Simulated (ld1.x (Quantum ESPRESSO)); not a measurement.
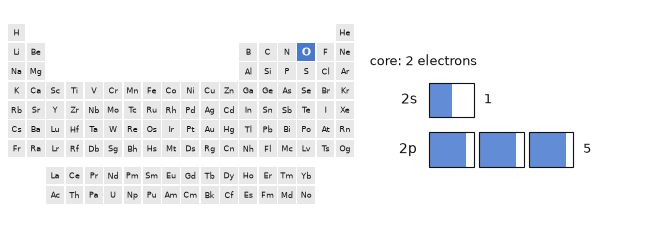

Left, the place of oxygen in the periodic table; right, the valence shells of the reference configuration: a box for each of the 2l + 1 orbitals, shaded by the share of the shell that is filled, with the electron count at the right.

Run report: O, pseudopotential generation (part 1 of 2)

Oxygen (O, Z = 8), core [He], reference valence 2s1 2p5, valence charge 6. Computed at this level: ultrasoft potential, PBE, scalar-relativistic, made with ld1.x (Quantum ESPRESSO) 7.5.

Input:
```
 &input
   title='O', zed=8., rel=1, dft='PBE', iswitch=3,
   config='[He] 2s1 2p5',
   nld=2, rlderiv=1.75, eminld=-4.0, emaxld=5.0, deld=0.02
 /
 &inputp
   pseudotype=3, tm=.true., lloc=-1, rcloc=0.85,
   nlcc=.true., rcore=0.40,
   file_pseudopw='O.UPF', file_wfcaegen='ae.wfc', file_wfcncgen='nc.wfc', file_beta='beta', file_chi='chi', file_wfcusgen='us.wfc'
 /
4
2S  1  0   1.00   0.00  0.65  0.85  0.0
2S  1  0   0.00   1.40  0.65  0.85  0.0
2P  2  1   5.00   0.00  1.40  1.60  0.0
2P  2  1   0.00   2.50  1.40  1.60  0.0
 &test
   configts(1)='2s1 2p5'
 /
```

Input of the test run:
```
 &input
   title='O', zed=8., rel=1, dft='PBE', iswitch=2,
   config='[He] 2s1 2p5'
 /
 &test
   file_pseudo='O.UPF', nconf=8,
   configts(1)='2s1 2p5',
   configts(2)='2s2 2p4',
   configts(3)='2s2 2p3',
   configts(4)='2s2 2p2',
   configts(5)='2s2 2p4.3',
   configts(6)='2s1 2p4',
   configts(7)='2s2 2p1',
   configts(8)='2s2 2p3.5'
 /
```

Launched with:
```bash
ld1.x < O.in > O.out
```

The program's output:
```
     Program LD1 v.7.5
     --------------------------- All-electron run ----------------------------

     O
     scalar relativistic calculation

     atomic number is  8.00
     dft =PBE   lsd =0 sic =0 latt =0  beta=0.20 tr2=1.0E-14
     Exchange-correlation= PBE
                           (   1   4   3   4   0   0   0)
     mesh =1095 r(mesh) =  99.04343 a.u. xmin = -7.00 dx = 0.01250
     1 Ry =  13.60569312 eV, c = 137.03599908

     n l     nl                  e(Ry)          e(Ha)          e(eV)
     1 0     1S 1( 2.00)       -37.8824       -18.9412      -515.4167
     2 0     2S 1( 1.00)        -1.7948        -0.8974       -24.4202
     2 1     2P 1( 5.00)        -0.6947        -0.3473        -9.4515

     final scf error:  3.6E-15 reached in  24 iterations

     Etot =    -148.905334 Ry,     -74.452667 Ha,   -2025.960273 eV

     Ekin =     148.691471 Ry,      74.345736 Ha,    2023.050531 eV
     Encl =    -353.722717 Ry,    -176.861358 Ha,   -4812.642734 eV
     Eh   =      72.535470 Ry,      36.267735 Ha,     986.895347 eV
     Exc  =     -16.409558 Ry,      -8.204779 Ha,    -223.263416 eV

     normalization and overlap integrals

     s(1S/1S) =  1.000000  <r> =   0.1994  <r2> =    0.0538  r(max) =   0.1298
     s(2S/2S) =  1.000000  <r> =   1.1376  <r2> =    1.5741  r(max) =   0.8677
     s(2P/2P) =  1.000000  <r> =   1.2578  <r2> =    2.1039  r(max) =   0.8151

     ------------------------ End of All-electron run ------------------------

     --------------------- Generating US pseudopotential ---------------------

      Generating local potential from pseudized AE potential:
      Matching radius rcloc =   0.8500

      Local pseudo, rcloc= 0.857 Estimated cut-off energy=    32.91 Ry

      Computing core charge for nlcc:

       r > 0.40 : true rho core
       r < 0.40 : rho core = a sin(br)/r    a=   6.48  b=   6.51

      Integrated core pseudo-charge :   0.55

      Wfc   2S  rcut= 0.651  Using Troullier-Martins method
      Wfc-us  2S rcutus= 0.857  Estimated cut-off energy=    60.27 Ry

      Wfc   2S  rcut= 0.651  Using Troullier-Martins method
      Wfc-us  2S rcutus= 0.857  Estimated cut-off energy=    66.31 Ry

      Wfc   2P  rcut= 1.413  Using Troullier-Martins method
      Wfc-us  2P rcutus= 1.601  Estimated cut-off energy=    30.87 Ry

      Wfc   2P  rcut= 1.413  Using Troullier-Martins method
      Wfc-us  2P rcutus= 1.601  Estimated cut-off energy=    62.09 Ry

     ------------------- End of pseudopotential generation -------------------

     --------------------------- All-electron run ----------------------------

     O
     scalar relativistic calculation

     atomic number is  8.00
     dft =PBE   lsd =0 sic =0 latt =0  beta=0.20 tr2=1.0E-14
     Exchange-correlation= PBE
                           (   1   4   3   4   0   0   0)
     mesh =1095 r(mesh) =  99.04343 a.u. xmin = -7.00 dx = 0.01250
     1 Ry =  13.60569312 eV, c = 137.03599908

     n l     nl                  e(Ry)          e(Ha)          e(eV)
     1 0     1S 1( 2.00)       -37.8824       -18.9412      -515.4167
     2 0     2S 1( 1.00)        -1.7948        -0.8974       -24.4202
     2 1     2P 1( 5.00)        -0.6947        -0.3473        -9.4515

     final scf error:  3.6E-15 reached in  24 iterations

     Etot =    -148.905334 Ry,     -74.452667 Ha,   -2025.960273 eV

     Ekin =     148.691471 Ry,      74.345736 Ha,    2023.050531 eV
     Encl =    -353.722717 Ry,    -176.861358 Ha,   -4812.642734 eV
     Eh   =      72.535470 Ry,      36.267735 Ha,     986.895347 eV
     Exc  =     -16.409558 Ry,      -8.204779 Ha,    -223.263416 eV

     normalization and overlap integrals

     s(1S/1S) =  1.000000  <r> =   0.1994  <r2> =    0.0538  r(max) =   0.1298
     s(2S/2S) =  1.000000  <r> =   1.1376  <r2> =    1.5741  r(max) =   0.8677
     s(2P/2P) =  1.000000  <r> =   1.2578  <r2> =    2.1039  r(max) =   0.8151

     ------------------------ End of All-electron run ------------------------

     Computing logarithmic derivative in   1.75827
     Computing logarithmic derivative in   1.75827
     Computing the partial wave expansion
     R is outside the sphere for l=    0 j= 0.00
     R is outside the sphere for l=    0 j= 0.00
     R is outside the sphere for l=    1 j= 0.00
     R is outside the sphere for l=    1 j= 0.00

     ---------------------- Testing the pseudopotential ----------------------

     O
     scalar relativistic calculation

     atomic number is  8.00   valence charge is  6.00
     dft =PBE   lsd =0 sic =0 latt =0  beta=0.20 tr2=1.0E-14
     mesh =1095 r(mesh) =  99.04343 xmin = -7.00 dx = 0.01250

     n l     nl             e AE (Ry)        e PS (Ry)    De AE-PS (Ry)
     1 0     2S   1( 1.00)       -1.79485       -1.79488        0.00003
     2 1     2P   1( 5.00)       -0.69467       -0.69467        0.00000

     eps = 8.5E-16  iter =  4

     Etot =    -148.905334 Ry,     -74.452667 Ha,   -2025.960273 eV
     Etotps =   -31.364123 Ry,     -15.682062 Ha,    -426.730633 eV

     Ekin =      13.057582 Ry,       6.528791 Ha,     177.657451 eV
     Encl =     -72.598604 Ry,     -36.299302 Ha,    -987.754321 eV
     Ehrt =      26.850954 Ry,      13.425477 Ha,     365.325839 eV
     Ecxc =      -7.709178 Ry,      -3.854589 Ha,    -104.888711 eV
     (Ecc =      -1.056312 Ry,      -0.528156 Ha,     -14.371862 eV)
     Epseu=       9.035123 Ry,       4.517561 Ha,     122.929109 eV

     ---------------------- End of pseudopotential test ----------------------
```

Output of the test run (extracts):
```
     ---------------------- Testing the pseudopotential ----------------------

     O
     scalar relativistic calculation

     atomic number is  8.00   valence charge is  6.00
     dft =PBE   lsd =0 sic =0 latt =0  beta=0.20 tr2=1.0E-14
     mesh =1095 r(mesh) =  99.04343 xmin = -7.00 dx = 0.01250

     n l     nl             e AE (Ry)        e PS (Ry)    De AE-PS (Ry)
     1 0     2S   1( 1.00)       -1.79485       -1.79488        0.00003
     2 1     2P   1( 5.00)       -0.69467       -0.69467        0.00000

     eps = 8.4E-16  iter =  4

     Etot =    -148.905333 Ry,     -74.452667 Ha,   -2025.960272 eV
     Etotps =   -31.364123 Ry,     -15.682062 Ha,    -426.730633 eV

     Ekin =      13.057582 Ry,       6.528791 Ha,     177.657451 eV
     Encl =     -72.598604 Ry,     -36.299302 Ha,    -987.754321 eV
     Ehrt =      26.850954 Ry,      13.425477 Ha,     365.325839 eV
     Ecxc =      -7.709178 Ry,      -3.854589 Ha,    -104.888711 eV
     (Ecc =      -1.056312 Ry,      -0.528156 Ha,     -14.371862 eV)
     Epseu=       9.035123 Ry,       4.517561 Ha,     122.929109 eV

     ---------------------- End of pseudopotential test ----------------------

     ---------------------- Testing the pseudopotential ----------------------

     O
     scalar relativistic calculation

     atomic number is  8.00   valence charge is  6.00
     dft =PBE   lsd =0 sic =0 latt =0  beta=0.20 tr2=1.0E-14
     mesh =1095 r(mesh) =  99.04343 xmin = -7.00 dx = 0.01250

     n l     nl             e AE (Ry)        e PS (Ry)    De AE-PS (Ry)
     1 0     2S   1( 2.00)       -1.76114       -1.75868       -0.00247
     2 1     2P   1( 4.00)       -0.66375       -0.65981       -0.00394

     eps = 1.5E-15  iter =  7

     Etot =    -150.004152 Ry,     -75.002076 Ha,   -2040.910457 eV
     Etotps =   -32.463687 Ry,     -16.231844 Ha,    -441.690966 eV
     dEtot_ae =      -1.098818 Ry
     dEtot_ps =      -1.099564 Ry,   Delta E=       0.000746 Ry

     Ekin =      12.371439 Ry,       6.185720 Ha,     168.322006 eV
     Encl =     -72.791209 Ry,     -36.395604 Ha,    -990.374851 eV
     Ehrt =      27.076765 Ry,      13.538383 Ha,     368.398161 eV
     Ecxc =      -7.760251 Ry,      -3.880125 Ha,    -105.583589 eV
     (Ecc =      -1.056312 Ry,      -0.528156 Ha,     -14.371862 eV)
     Epseu=       8.639568 Ry,       4.319784 Ha,     117.547308 eV

     ---------------------- End of pseudopotential test ----------------------

     ---------------------- Testing the pseudopotential ----------------------

     O
     scalar relativistic calculation

     atomic number is  8.00   valence charge is  6.00
     dft =PBE   lsd =0 sic =0 latt =0  beta=0.20 tr2=1.0E-14
     mesh =1095 r(mesh) =  99.04343 xmin = -7.00 dx = 0.01250

     n l     nl             e AE (Ry)        e PS (Ry)    De AE-PS (Ry)
     1 0     2S   1( 2.00)       -2.91523       -2.94455        0.02932  !
     2 1     2P   1( 3.00)       -1.79705       -1.81540        0.01836  !

     eps = 4.6E-16  iter = 12

     Etot =    -148.796508 Ry,     -74.398254 Ha,   -2024.479622 eV
     Etotps =   -31.248249 Ry,     -15.624125 Ha,    -425.154092 eV
     dEtot_ae =       0.108826 Ry
     dEtot_ps =       0.115874 Ry,   Delta E=      -0.007048 Ry

     Ekin =      10.850526 Ry,       5.425263 Ha,     147.628929 eV
     Encl =     -64.084225 Ry,     -32.042112 Ha,    -871.910298 eV
     Ehrt =      20.391523 Ry,      10.195762 Ha,     277.440804 eV
     Ecxc =      -6.808033 Ry,      -3.404016 Ha,     -92.628006 eV
     (Ecc =      -1.056312 Ry,      -0.528156 Ha,     -14.371862 eV)
     Epseu=       8.401959 Ry,       4.200980 Ha,     114.314478 eV

     ---------------------- End of pseudopotential test ----------------------

     ---------------------- Testing the pseudopotential ----------------------

     O
     scalar relativistic calculation

     atomic number is  8.00   valence charge is  6.00
     dft =PBE   lsd =0 sic =0 latt =0  beta=0.20 tr2=1.0E-14
     mesh =1095 r(mesh) =  99.04343 xmin = -7.00 dx = 0.01250

     n l     nl             e AE (Ry)        e PS (Ry)    De AE-PS (Ry)
     1 0     2S   1( 2.00)       -4.28836       -4.33331        0.04494  !
     2 1     2P   1( 2.00)       -3.17823       -3.18330        0.00506  !

     eps = 4.6E-16  iter =  9

     Etot =    -146.327963 Ry,     -73.163981 Ha,   -1990.893355 eV
     Etotps =   -28.762718 Ry,     -14.381359 Ha,    -391.336720 eV
     dEtot_ae =       2.577371 Ry
     dEtot_ps =       2.601405 Ry,   Delta E=      -0.024034 Ry

     Ekin =       8.788900 Ry,       4.394450 Ha,     119.579081 eV
     Encl =     -53.548410 Ry,     -26.774205 Ha,    -728.563234 eV
     Ehrt =      13.863097 Ry,       6.931548 Ha,     188.617038 eV
     Ecxc =      -5.672710 Ry,      -2.836355 Ha,     -77.181148 eV
     (Ecc =      -1.056312 Ry,      -0.528156 Ha,     -14.371862 eV)
     Epseu=       7.806404 Ry,       3.903202 Ha,     106.211544 eV

     ---------------------- End of pseudopotential test ----------------------

     ---------------------- Testing the pseudopotential ----------------------

     O
     scalar relativistic calculation

     atomic number is  8.00   valence charge is  6.00
     dft =PBE   lsd =0 sic =0 latt =0  beta=0.20 tr2=1.0E-14
     mesh =1095 r(mesh) =  99.04343 xmin = -7.00 dx = 0.01250

     n l     nl             e AE (Ry)        e PS (Ry)    De AE-PS (Ry)
     1 0     2S   1( 2.00)       -1.46858       -1.46038       -0.00820  !
     2 1     2P   1( 4.30)       -0.38148       -0.37274       -0.00875  !

     eps = 3.8E-16  iter =  9

     Etot =    -150.160161 Ry,     -75.080080 Ha,   -2043.033064 eV
     Etotps =   -32.617731 Ry,     -16.308866 Ha,    -443.786844 eV
     dEtot_ae =      -1.254827 Ry
     dEtot_ps =      -1.253608 Ry,   Delta E=      -0.001219 Ry

     Ekin =      12.658197 Ry,       6.329098 Ha,     172.223542 eV
     Encl =     -74.890928 Ry,     -37.445464 Ha,   -1018.942983 eV
     Ehrt =      28.932852 Ry,      14.466426 Ha,     393.651504 eV
     Ecxc =      -7.986206 Ry,      -3.993103 Ha,    -108.657866 eV
     (Ecc =      -1.056312 Ry,      -0.528156 Ha,     -14.371862 eV)
     Epseu=       8.668354 Ry,       4.334177 Ha,     117.938959 eV

     ---------------------- End of pseudopotential test ----------------------

     ---------------------- Testing the pseudopotential ----------------------

     O
     scalar relativistic calculation

     atomic number is  8.00   valence charge is  6.00
     dft =PBE   lsd =0 sic =0 latt =0  beta=0.20 tr2=1.0E-14
     mesh =1095 r(mesh) =  99.04343 xmin = -7.00 dx = 0.01250

     n l     nl             e AE (Ry)        e PS (Ry)    De AE-PS (Ry)
     1 0     2S   1( 1.00)       -2.92540       -2.96910        0.04370  !
     2 1     2P   1( 4.00)       -1.80506       -1.83991        0.03485  !

     eps = 3.2E-15  iter = 10

     Etot =    -147.677224 Ry,     -73.838612 Ha,   -2009.250990 eV
     Etotps =   -30.119072 Ry,     -15.059536 Ha,    -409.790857 eV
     dEtot_ae =       1.228110 Ry
     dEtot_ps =       1.245051 Ry,   Delta E=      -0.016941 Ry

     Ekin =      11.396092 Ry,       5.698046 Ha,     155.051731 eV
     Encl =     -63.993680 Ry,     -31.996840 Ha,    -870.678372 eV
     Ehrt =      20.256224 Ry,      10.128112 Ha,     275.599967 eV
     Ecxc =      -6.771434 Ry,      -3.385717 Ha,     -92.130047 eV
     (Ecc =      -1.056312 Ry,      -0.528156 Ha,     -14.371862 eV)
     Epseu=       8.993725 Ry,       4.496863 Ha,     122.365864 eV

     ---------------------- End of pseudopotential test ----------------------
```

(Continued in part 2.) Outcome of the run: generated, but the overlap operator is not positive, so unusable.

Run time: the run behind this took 0.7 s of wall time on one thread (processor not recorded).
